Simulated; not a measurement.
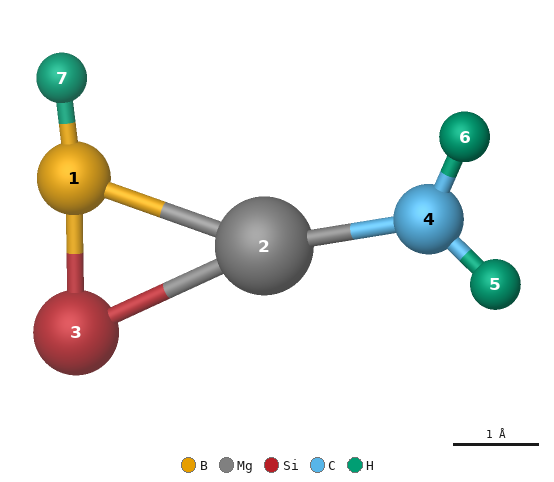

Orthographic view with a scale bar. Computed geometry: PBE-D4/def2-SVP optimisation. No frequency run is at hand to confirm it as a minimum.

Write Cartesian coordinates in Å in the frame of the picture: x to the right, y up, z towards the viewer, origin at the mean of the atomic positions.

```xyz
7
CH3BMgSi
B   -2.28   0.39  -0.61
Mg  -0.02  -0.42  -0.10
Si  -2.26  -1.44  -0.98
C    1.92  -0.10   0.56
H    2.72  -0.87   0.65
H    2.35   0.88   0.88
H   -2.43   1.57  -0.40
```

Time and hardware: a run of the calculation behind this (7 atoms in its input) took 26 s of wall time on 2 threads of Arm Neoverse V2. The host was shared with other jobs. The program was a development build.
